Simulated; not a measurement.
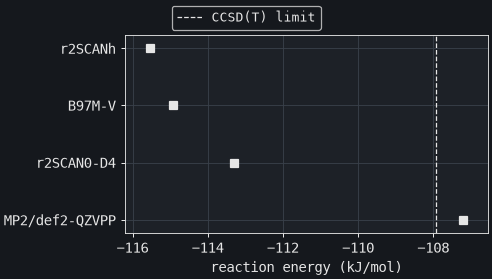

Electronic reaction energy of C₄H₁₁B (BC(C)(C)C) + H₂S (S) → BH₃S (BS) + C₄H₁₀ (CC(C)C) (SMILES in brackets) at several levels (functionals in def2-TZVPP unless a basis is named), isolated molecules at PBE0-D4 triple-zeta geometries, minima by their frequencies, no zero-point or thermal terms. The line is frozen-core CCSD(T) at the basis limit (MP2 extrapolated from triple and quadruple zeta, plus CCSD(T) less MP2 in a smaller set). No dispersion term is added to r2SCANh. The distance of MP2/def2-QZVPP to the limit includes basis error.

What do zero-point energy and temperature add?

Zero-point change 14.3 kJ/mol; at 298.15 K and 1 bar the CCSD(T) limit plus thermal terms gives an enthalpy of reaction of −97.0 and a free energy of −96.3 kJ/mol (harmonic PBE0-D4 modes, ideal gas).

What range do the values span, the line included?

From −115.5 kJ/mol (r2SCANh) to −107.2 kJ/mol (MP2/def2-QZVPP).
